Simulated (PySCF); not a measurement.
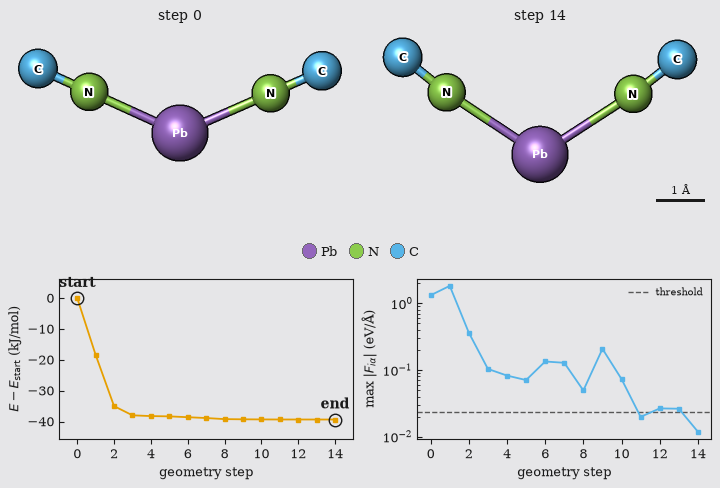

First and last geometry of a relaxation of PbC2N2 (charge +2), with the history of the run. A ball-and-stick model, seen face on.

Theory: RKS PBE0, Pb def2-SVP with ECP60, N def2-SVP, C def2-SVP; non-relativistic Hamiltonian with scalar-relativistic core potentials; density fitting (PySCF). Settings: symmetry kept (C2v).

What do the curves and the structures tell?

It converged. The Pb atom moves most after the best rigid fit: 0.45 Å. Largest moves by element: Pb 0.45 Å, C 0.26 Å, N 0.06 Å. Near-neighbour distances that change, for instance: N–Pb 2.083 → 2.344 Å, C–N 1.180 → 1.176 Å. Bond angles that change, for instance: N–Pb–N 131.8° → 113.4°, Pb–N–C 180.0° → 174.9°. Over 14 geometry steps the energy falls by 39.4 kJ/mol. Largest force component: 1.3 eV/Å at the start, 0.012 eV/Å at the end.

Run time: the PySCF run behind this (5 atoms in its input) took 91 s of wall time on 2 threads of Arm Neoverse N1. The host was shared with other jobs.
